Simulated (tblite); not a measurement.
# Run report: AlF (charge +1), geometry relaxation

AlF, charge +1, multiplicity 2, SMILES [F+]=[Al], computed with GFN2-xTB geometry optimisation, gas phase (tblite 0.8.0).

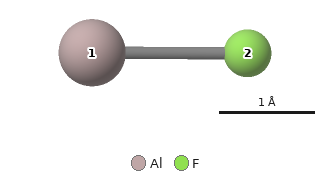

**Figure 1.** The input geometry (ball-and-stick view, seen on its broad side; atoms are numbered from 1 in the order of the input). Sticks mark near contacts. Bond lengths as drawn: Al–F 1.64 Å.

Results in brief:

```json
{"quantity": "outcome", "value": "converged"}
{"quantity": "total energy", "value": "−144.0667 eV"}
{"quantity": "hardware", "value": "1 CPU thread, shared host"}
{"quantity": "peak memory", "value": "0.38 GiB"}
```

Input file:
```
{"job": {"kind": "relax", "xc": "GFN2-xTB", "basis": "xTB"}, "charge": 1, "multiplicity": 2}
Al     0.302500     0.468900    -0.025000
F     -1.064600     1.369100    -0.061700
```

The first line tells a small driver script what to run in tblite; the rest is the geometry in Å.

Launched with:
```bash
OMP_NUM_THREADS=1 python <driver script> task.json out
```

Log:
```
step      E/eV     max force
  0    -144.05889    0.646
  1    -144.06628    0.147
  2    -144.06665    0.013
  3    -144.06665    0.000
```

Trajectory as extended XYZ (Å, eV, eV/Å), 4 frames, from step=0 to step=3:
```
2
Properties=species:S:1:pos:R:3:forces:R:3 step=0 energy=-144.05889
Al    0.3025    0.4689   -0.0250   -0.5390   0.3550  -0.0140
F    -1.0646    1.3691   -0.0617    0.5390  -0.3550   0.0140
2
Properties=species:S:1:pos:R:3:forces:R:3 step=1 energy=-144.06628
Al    0.2948    0.4740   -0.0252   -0.1230   0.0810  -0.0030
F    -1.0569    1.3640   -0.0615    0.1230  -0.0810   0.0030
2
Properties=species:S:1:pos:R:3:forces:R:3 step=2 energy=-144.06665
Al    0.2925    0.4755   -0.0253    0.0110  -0.0070   0.0000
F    -1.0546    1.3625   -0.0614   -0.0110   0.0070   0.0000
2
Properties=species:S:1:pos:R:3:forces:R:3 step=3 energy=-144.06665
Al    0.2927    0.4754   -0.0253    0.0000   0.0000   0.0000
F    -1.0548    1.3626   -0.0614    0.0000   0.0000   0.0000
```

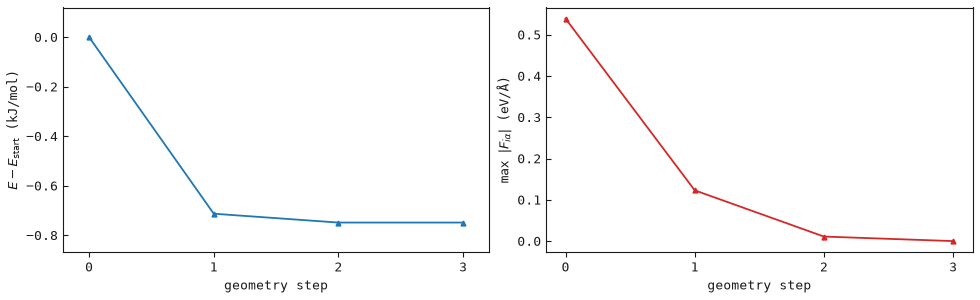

**Figure 2.** Progress of the relaxation, step by step (steps are counted from 0). After 3 geometry steps the energy has fallen by 0.75 kJ/mol. The largest force component goes from 0.54 to under 0.0001 eV/Å. The largest moves after the best rigid fit, 0.012 Å, are those of Al1 and F2. Largest moves by element: F 0.012 Å, Al 0.012 Å. Among the contacts that change: Al1–F2 1.637 → 1.614 Å. (Atoms are counted from 1 in the order of the input.)

Run time: the GFN2-xTB geometry optimisation behind this (2 atoms in its input) took 0.01 s (wall time) on one thread of Arm Neoverse V1. The machine was shared with other jobs, which can slow a run.
